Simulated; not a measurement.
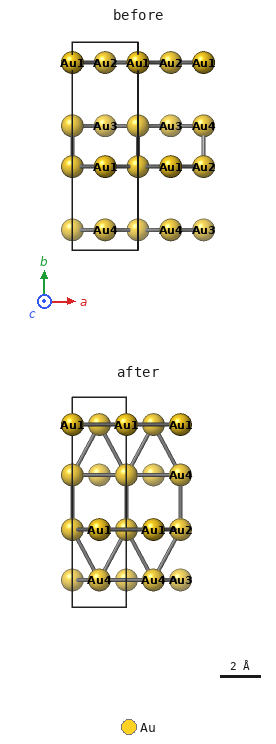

The structure of solid Au (built on the black phosphorus_64 type) (coarse preliminary run) before (top) and after (bottom) a relaxation, at one scale.

Style: ball-and-stick. Shown: the conventional cell (2 times the calculation's cell), repeated 2 × 1 × 1 with one cell outlined, along the c axis. Lengths and directions refer to the drawn axes.

Case: black phosphorus type (Cmce, No. 64).

Theory: DFT PBEsol, scalar-relativistic, plane waves, PAW. (plane-wave cutoff 420 eV; k-point mesh 6 × 6 × 4; occupations gaussian; smearing width 0.1 eV; no spin polarisation; cell and atoms relaxed; force threshold 0.04 eV/Å; at most 70 steps)

### Summarise the run.

The largest moves relative to the cell, 0.56 Å, are those of Au1, Au2, Au3 and Au4. Au1 goes along [0 −1 3]. The drawn cell changes as follows: a 3.307 → 2.724 Å (−17.6 %), b 10.490 → 10.584 Å (+0.9 %), c 4.376 → 4.959 Å (+13.3 %); the volume changes by −5.8 %. Among the contacts that change: Au1–Au3 3.678 → 2.883 Å, Au1–Au2 2.167 → 2.829 Å, Au1–Au1 3.307 → 2.724 Å, Au1–Au2 (another image) 3.404 → 2.829 Å. New bonds form: Au1–Au2 (3.40 → 2.83 Å), Au1–Au3 (3.68 → 2.88 Å), Au2–Au4 (3.68 → 2.88 Å), Au3–Au4 (3.40 → 2.83 Å). Bond angles that change, for instance: Au2–Au1–Au2 99.5° → 57.6°, Au2–Au1–Au3 103.4° → 90.0°. The space group (tolerance 0.01 Å) goes from Cmce (No. 64) to Fmmm (No. 69). After 12 accepted moves (13 points after the start) the energy has fallen by 3316 meV per atom. The largest force component goes from 11 to 0.00019 eV/Å. The pressure goes from 95.59 to 0.08 GPa. At 1 point the geometry stayed and the basis and grid were re-selected for the new cell (energy shift of 1.2 meV per atom at most each time). The run took of the order of 50 core-seconds on a shared host.
